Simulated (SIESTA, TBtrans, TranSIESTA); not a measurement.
# 3 layers of NaF(001) between Mo(100) leads (relaxed at zero bias, lead layers held): electron transport, part 4 of 4

Which level of theory is enough for the transmission of 3 layers of NaF(001) between Mo(100) leads (relaxed at zero bias, lead layers held)? The current runs along the third cell vector; the first and last atoms are layers of the leads.

SIESTA 5.4.2, TranSIESTA 5.4.2 and TBtrans 5.4.2; PBE, numerical atomic orbitals (DZP), PseudoDojo norm-conserving files converted to PSML; other levels are named step by step (the session's first sound run).

So far, transmission at the Fermi level: step 6 (T(E) at 0 V) 6.5e-4; step 8 (case basis SZP, periodic cell) 7.9e-4. Also open channels of the lead: step 6 1.68.

## 10. Transmission at zero bias

This step: LDA, numerical atomic orbitals (DZP), PseudoDojo norm-conserving files converted to PSML; Hamiltonian of the periodic cell between leads' self-energies (TBtrans 5.4.2).

The input, TBT.fdf:

```
TS.Voltage 0 eV
TBT.HS DEV.TSHS
%block TBT.k
  16 0 0 0.0
  0 16 0 0.0
  0 0 1 0.0
%endblock TBT.k
%block TBT.Contour.line
  from -0.62 eV to 0.62 eV
  delta 0.04 eV
  method mid-rule
%endblock TBT.Contour.line
TBT.T.Bulk true
TBT.DOS.Gf true
TBT.T.Eig 0
TBT.Elecs.Eta 0.0001 eV
%include DEV.fdf
```

The run is started by

```
$ OMP_NUM_THREADS=1 mpirun -n 4 tbtrans TBT.fdf > lda.tbt0.out
```

Output:

```text
[set-up: chosen lines alone; mixer, timer, moment and ruler lines and repeats of a warning are left out throughout]
                           *  WELCOME TO TBtrans  *
reinit: Reading from file TBT.fdf
reinit: System Label: DEV
tbt: Number of transport k-points = 130
tbt: Electronic temperature (reference)             =  300.0000 K
tbt: No applied bias
tbt:           >> Electrodes <<
tbt: >> Left
tbt:   Chemical shift                               =    0.000000 eV
tbt:   Electronic temperature                       =  300.000000 K
[...]
tbt:   Chemical shift                               =    0.000000 eV
tbt:   Electronic temperature                       =  300.000000 K
tbt:   Electrode self-energy imaginary Eta          =  0.1000E-03 eV
ts:              >> TBtrans contour <<
 Left principal cell is perfect!
 Right principal cell is perfect!
Region (11): [A]-device
  [ 5 -- 15 ]
  [ 1 -- 4 ]
  [ 16 -- 19 ]
  [ 12 -- 15 ]
Region (3): [TRI] device region
tbt: [memory] sum of electrode and sparse: 8.684 MB
tbt: Estimated file size of DEV.TBT.nc: 4.867 MB
[...]
Currents (ensure entire Fermi function window):
Left -> Right, V [V] / I [A]:  0.00000     V /  0.00000     A
Left -> Right, V [V] / P [W]:  0.00000     V /  0.00000     W
```

Elapsed: 45 s, on 4 MPI ranks of Arm Neoverse V2, shared host; peak memory 0.22 GiB.

One spin. The transmission by energy, zero at the Fermi level:

| energy (eV) | transmission |
| --- | --- |
| -0.600 | 6.4e-4 |
| -0.520 | 1.7e-4 |
| -0.480 | 0.0249 |
| -0.400 | 9.6e-5 |
| -0.320 | 2.2e-4 |
| -0.240 | 3.8e-4 |
| -0.120 | 0.00141 |
| -0.040 | 0.00184 |
| 0.000 | 0.00214 |
| 0.040 | 0.00264 |
| 0.120 | 0.00379 |
| 0.240 | 0.0101 |
| 0.320 | 0.0257 |
| 0.400 | 0.0383 |
| 0.520 | 0.0376 |
| 0.600 | 0.0448 |

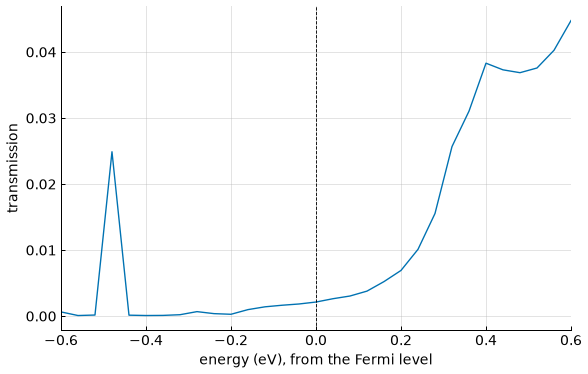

Transmission against energy.

The conductance is 0.00224 G0, 3.5 times that of the case periodic cell. The thermopower is negative, since T(E) rises through the Fermi level. Per area that is a resistance of 0.576 Ω µm².

## 11. The junction at zero bias

This step: PBE, numerical atomic orbitals (DZP), PseudoDojo norm-conserving files converted to PSML; periodic run of the junction (SIESTA 5.4.2).

 The transverse mesh named in this case acts in the transmission step alone.

The input, DEV.fdf:

```
SystemLabel DEV
NumberOfAtoms 19
NumberOfSpecies 3
%block ChemicalSpeciesLabel
  1 42 Mo
  2 9 F
  3 11 Na
%endblock ChemicalSpeciesLabel
LatticeConstant 1.0 Ang
%block LatticeVectors
  3.160000 0.000000 0.000000
  0.000000 3.160000 0.000000
  0.000000 0.000000 28.660000
%endblock LatticeVectors
AtomicCoordinatesFormat Ang
%block AtomicCoordinatesAndAtomicSpecies
  0.000000 0.000000 0.790000 1
  1.580000 1.580000 2.370000 1
  0.000000 0.000000 3.950000 1
  1.580000 1.580000 5.530000 1
  -0.000000 0.000000 7.175499 1
  1.580000 1.580000 8.604438 1
  1.580000 1.580000 11.062631 2
  0.000000 -0.000000 10.988524 3
  0.000000 0.000000 13.537515 2
  1.580000 1.580000 13.529637 3
  1.580000 1.580000 16.018139 2
  0.000000 0.000000 16.039411 3
  1.580000 1.580000 18.474200 1
  -0.000000 -0.000000 19.901539 1
  1.580000 1.580000 21.551291 1
  0.000000 0.000000 23.130000 1
  1.580000 1.580000 24.710000 1
  0.000000 0.000000 26.290000 1
  1.580000 1.580000 27.870000 1
%endblock AtomicCoordinatesAndAtomicSpecies
XC.Functional GGA
XC.Authors PBE
PAO.BasisSize DZP
PAO.EnergyShift 0.01 Ry
PAO.SplitNorm 0.15
Mesh.Cutoff 300 Ry
ElectronicTemperature 300 K
Spin non-polarized
MaxSCFIterations 200
SCF.MustConverge true
SCF.DM.Tolerance 0.0001
SCF.H.Tolerance 0.001 eV
SCF.Mixer.Method Pulay
SCF.Mixer.Weight 0.05
SCF.Mixer.History 10
WriteMullikenPop 1
%block kgrid.MonkhorstPack
  8 0 0 0.0
  0 8 0 0.0
  0 0 2 0.0
%endblock kgrid.MonkhorstPack
%block TS.Elecs
  Left
  Right
%endblock TS.Elecs
%block TS.Elec.Left
  HS ELEC.TSHS
  DM-init bulk
  chemical-potential Left
  semi-inf-direction -A3
  electrode-position 1
  bulk true
  Eta 0.0001 eV
  Out-of-core true
  tbt.Out-of-core false
%endblock TS.Elec.Left
%block TS.Elec.Right
  HS ELEC.TSHS
  DM-init bulk
  chemical-potential Right
  semi-inf-direction +A3
  electrode-position end -1
  bulk true
  Eta 0.0001 eV
  Out-of-core true
  tbt.Out-of-core false
%endblock TS.Elec.Right
%block TS.ChemPots
  Left
  Right
%endblock TS.ChemPots
%block TS.ChemPot.Left
  mu V/2
  contour.eq
    begin
      C-Left
      T-Left
    end
%endblock TS.ChemPot.Left
%block TS.Contour.C-Left
  part circle
  from -80.0 eV + V/2 to -10 kT + V/2
  points 40
  method g-legendre
%endblock TS.Contour.C-Left
%block TS.Contour.T-Left
  part tail
  from prev to inf
  points 10
  method g-fermi
%endblock TS.Contour.T-Left
%block TS.ChemPot.Right
  mu -V/2
  contour.eq
    begin
      C-Right
      T-Right
    end
%endblock TS.ChemPot.Right
%block TS.Contour.C-Right
  part circle
  from -80.0 eV - V/2 to -10 kT - V/2
  points 40
  method g-legendre
%endblock TS.Contour.C-Right
%block TS.Contour.T-Right
  part tail
  from prev to inf
  points 10
  method g-fermi
%endblock TS.Contour.T-Right
TS.Elecs.Neglect.Principal true
TS.Contours.Eq.Pole 2.5 eV
%block TS.Contours.nEq
  neq
%endblock TS.Contours.nEq
%block TS.Contour.nEq.neq
  part line
  from -|V|/2 - 5 kT to |V|/2 + 5 kT
  delta 0.02 eV
  method mid-rule
%endblock TS.Contour.nEq.neq
Diag.ParallelOverK true
SaveElectrostaticPotential true
DM.UseSaveDM true
SolutionMethod diagon
TS.HS.Save true
```

The run is started by

```
$ OMP_NUM_THREADS=1 mpirun -n 4 siesta DEV.fdf > dense.scf0.out
```

Output:

```text
[...]
initatomlists: Number of atoms, orbitals, and projectors:     19   313   297
siesta: k-grid: Number of k-points = 77
Attempting to read DM from file... Failed...
InitMesh: MESH = 36 x 36 x 300 = 388800
[...]
iscf     Eharris(eV)        E_KS(eV)     FreeEng(eV)     dDmax    Ef(eV) dHmax(eV)
[...]
scf:   24   -30597.220418   -30597.220417   -30597.242749  0.000146 -3.622889  0.002299
   scf:   25   -30597.220417   -30597.220417   -30597.242749  0.000072 -3.622989  0.001429
   scf:   26   -30597.220418   -30597.220417   -30597.242750  0.000150 -3.623141  0.000950
   scf:   27   -30597.220419   -30597.220418   -30597.242750  0.000072 -3.623177  0.000975
[...]
SCF Convergence by DM+H criterion
max |DM_out - DM_in|         :     0.0000724774
max |H_out - H_in|      (eV) :     0.0009748420
SCF cycle converged after 27 iterations
siesta:         Total =  -30597.220418
siesta:         Fermi =      -3.623177
Job completed
```

The job ended after 92 s (4 MPI ranks; peak memory 1.2 GiB).

The potential energy less E_F, planar mean oscillates, so the rows of the table below give means over windows of 1.62 Å about each position, cut where the curve ends. Its first 14 maxima inside the range that stand out by 2 % of the span (Å: eV): 1.6: -8.03, 3.2: -7.92, 4.8: -7.88, 6.4: -6.94, 7.9: -10.5, 9.9: 0.0705, 12.2: 0.454, 14.8: 0.340, 17.1: 0.247, 19.2: -10.4, 20.7: -6.78, 22.4: -7.84, 23.9: -7.98, 25.5: -7.93. Its first 14 minima: 0.8: -27.9, 2.4: -28.0, 3.9: -27.8, 5.5: -27.8, 7.2: -28.0, 8.6: -27.6, 11.0: -14.5, 13.6: -14.8, 16.0: -14.8, 18.5: -27.4, 19.9: -28.0, 21.6: -27.7, 23.1: -27.9, 24.7: -27.9.

Electrostatic, planar mean. Table of potential energy less E_F, planar mean by z; means over each step:

| z (Å) | potential energy less E_F, planar mean (eV) |
| --- | --- |
| 0.81 | -16.9 |
| 2.43 | -16.9 |
| 4.05 | -16.8 |
| 5.67 | -16.5 |
| 7.29 | -17.5 |
| 8.91 | -14.4 |
| 10.53 | -5.74 |
| 12.15 | -1.15 |
| 13.77 | -6.60 |
| 15.39 | -4.83 |
| 17.01 | -2.52 |
| 18.63 | -17.1 |
| 20.25 | -16.5 |
| 21.87 | -16.9 |
| 23.49 | -17.0 |
| 25.11 | -17.1 |
| 26.73 | -17.1 |
| 28.35 | -20.3 |

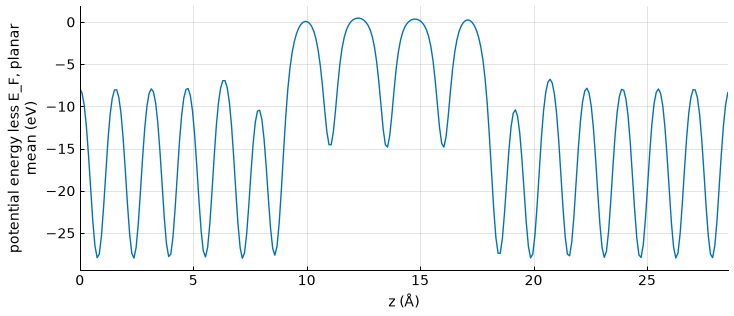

Potential energy less E_F, planar mean, plotted against z.

Counted from each run's Fermi level, the end layer's on-site energies lie 0.040 eV from those of the bulk electrode, a small step on average.

## 12. Transmission at zero bias

This step: PBE, numerical atomic orbitals (DZP), PseudoDojo norm-conserving files converted to PSML; Hamiltonian of the periodic cell between leads' self-energies (TBtrans 5.4.2).

Edit TBT.fdf of step 10 so:

```diff
@@ -3,4 +3,4 @@
 %block TBT.k
-  16 0 0 0.0
-  0 16 0 0.0
+  32 0 0 0.0
+  0 32 0 0.0
   0 0 1 0.0
```

The run is started by

```
$ OMP_NUM_THREADS=1 mpirun -n 4 tbtrans TBT.fdf > dense.tbt0.out
```

Output:

```text
[set-up: chosen lines alone; mixer, timer, moment and ruler lines and repeats of a warning are left out throughout]
                           *  WELCOME TO TBtrans  *
reinit: Reading from file TBT.fdf
reinit: System Label: DEV
tbt: Number of transport k-points = 514
tbt: Electronic temperature (reference)             =  300.0000 K
tbt: No applied bias
tbt:           >> Electrodes <<
tbt: >> Left
tbt:   Chemical shift                               =    0.000000 eV
tbt:   Electronic temperature                       =  300.000000 K
[...]
Overlap          :  S(65,7456)|@R=2 = -0.528E-11
 Right principal cell is extending out with 64 elements:
    Atom 1 connects with atom 4
    Orbital 8 connects with orbital 65
    Hamiltonian value: |H(8,11237)|@R=-2 =  0.431E-06 eV
    Overlap          :  S(8,11237)|@R=-2 = -0.528E-11
Region (11): [A]-device
  [ 5 -- 15 ]
  [ 1 -- 4 ]
  [ 16 -- 19 ]
  [ 12 -- 15 ]
Region (3): [TRI] device region
tbt: [memory] sum of electrode and sparse: 8.856 MB
tbt: Estimated file size of DEV.TBT.nc: 19.228 MB
[...]
Currents (ensure entire Fermi function window):
Left -> Right, V [V] / I [A]:  0.00000     V /  0.00000     A
Left -> Right, V [V] / P [W]:  0.00000     V /  0.00000     W
```

Wall time 2.9 min (4 MPI ranks); peak memory 0.22 GiB.

One spin. Transmission against energy, zero at the Fermi level:

| energy (eV) | transmission |
| --- | --- |
| -0.600 | 1.2e-4 |
| -0.480 | 0.00656 |
| -0.320 | 1.3e-4 |
| -0.200 | 2.8e-4 |
| -0.080 | 4.0e-4 |
| 0.000 | 5.6e-4 |
| 0.080 | 7.3e-4 |
| 0.200 | 0.00128 |
| 0.320 | 0.00253 |
| 0.480 | 0.00892 |
| 0.600 | 0.0252 |

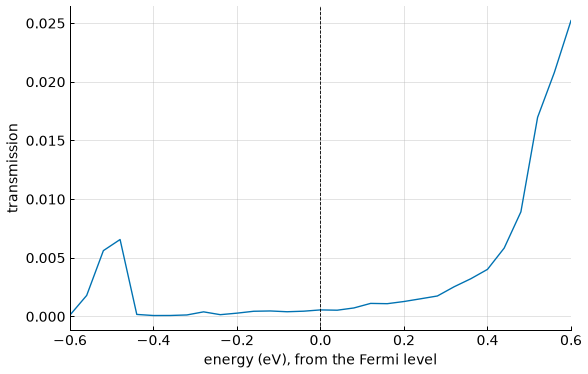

Transmission against energy.

The conductance is 5.4e-4 G0, 17 % under that of the case periodic cell. Per area that is a resistance of 2.39 Ω µm².

## 13. Levels compared

This step: transmission of one junction over levels of basis, functional and code, with cost (SIESTA post-processed).

The levels are set side by side. They share one geometry, unless a row names other leads, so they differ by the settings that each row names.

Times from shared hosts; unsound rungs are left out. Ladder, by row:

| level | program | T at E_F, sum over listed spins | conductance (G0) | r.m.s. of T(E) from the first row | core-minutes, all zero-bias steps |
| --- | --- | --- | --- | --- | --- |
| periodic cell | TBtrans | 6.45e-4 | 6.48e-4 | 0 | 9.91 |
| basis SZP, periodic cell | TBtrans | 7.88e-4 | 7.99e-4 | 0.003294 | 4.91 |
| functional LDA, periodic cell | TBtrans | 0.002137 | 0.002237 | 0.01369 | 9.73 |
| periodic cell, transverse k mesh 32×32 | TBtrans | 5.60e-4 | 5.39e-4 | 0.00278 | 18.44 |

1e-10 stands for smaller values and for energies where a level's lead has no channel. Table of transmission by energy, zero at the Fermi level:

| energy (eV) | periodic cell | basis SZP, periodic cell | functional LDA, periodic cell | periodic cell, transverse k mesh … |
| --- | --- | --- | --- | --- |
| -0.600 | 1.7e-4 | 9.0e-4 | 6.4e-4 | 1.2e-4 |
| -0.480 | 0.0196 | 0.0108 | 0.0249 | 0.00656 |
| -0.400 | 6.3e-5 | 3.3e-4 | 9.6e-5 | 8.1e-5 |
| -0.280 | 5.0e-4 | 0.00129 | 6.8e-4 | 3.9e-4 |
| -0.160 | 2.9e-4 | 3.8e-4 | 9.9e-4 | 4.4e-4 |
| -0.040 | 5.6e-4 | 7.2e-4 | 0.00184 | 4.5e-4 |
| 0.000 | 6.5e-4 | 7.9e-4 | 0.00214 | 5.6e-4 |
| 0.040 | 7.6e-4 | 8.6e-4 | 0.00264 | 5.3e-4 |
| 0.160 | 9.8e-4 | 0.00128 | 0.00523 | 0.00109 |
| 0.280 | 0.00179 | 0.00243 | 0.0155 | 0.00175 |
| 0.400 | 0.00367 | 0.00530 | 0.0383 | 0.00402 |
| 0.480 | 0.00877 | 0.0143 | 0.0369 | 0.00892 |
| 0.600 | 0.0300 | 0.0332 | 0.0448 | 0.0252 |

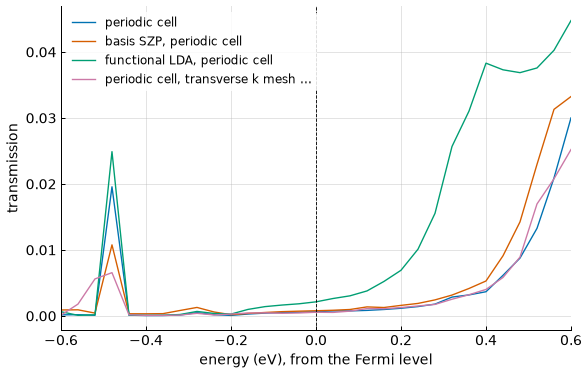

Transmission against energy.

## 14. Results

| Item | Value |
| --- | --- |
| conductance, periodic cell | 6.5e-4 G₀ |
| conductance, basis SZP, periodic cell | 8.0e-4 G₀ |
| conductance, functional LDA, periodic cell | 0.00224 G₀ |
| conductance, periodic cell, transverse k mesh 32×32 | 5.4e-4 G₀ |
| largest force component left on a free atom in the relaxation shown, at its settings | 0.0761 eV/Å |

What this shows: The conductance is 6.5e-4 G0 by periodic cell and spans 5.4e-4 (periodic cell, transverse k mesh 32×32) to 0.00224 G0 (functional LDA, periodic cell) over the 4 levels of the ladder counted here; side tests aren't counted. So the choice decides the result. In the case periodic cell the junction passes 0.038 % of what the lead's channels allow, which is tunnelling. Among rungs that give a conductance the cost spans 4.9 to 18 core-minutes on shared hosts, where costs within about 30 % count as alike and the number of cycles enters too; no other level comes within 10 % of the conductance by periodic cell. In the case periodic cell, transverse k mesh 32×32 T(E) doesn't run one way near the Fermi level; it lies from 4.0e-4 to 7.3e-4 within 0.08 eV. T(E) is not on one transverse mesh throughout (16×16 and 32×32), so differences between cases hold the meshes' errors too. The join to the bulk electrodes is poor in 1 of the transmission runs shown, as the density of states beside them shows, so differences of a few per cent between cases aren't significant. The barrier is strained to the lead's lattice, with one termination and registry; semilocal functionals give it too small a gap. Of the session's 16 records, 4 are not shown: repeated electrode runs and relaxations, cycles of the same form as earlier ones, some side tests of settings, or summaries that rest on unsound runs.

[Logs are printed without paths, hosts, clocks, repeated set-up lines and the standing remarks that a program may print on its own settings, such as how far it seeks lower states.]

[Hosts, paths, dates, database ids (printed as entryN), source tags and the programs' standing remarks are cut or masked in the printed files.]

[The hand estimate by Mott's formula is printed only where it lies within 25 % of the full integral.]
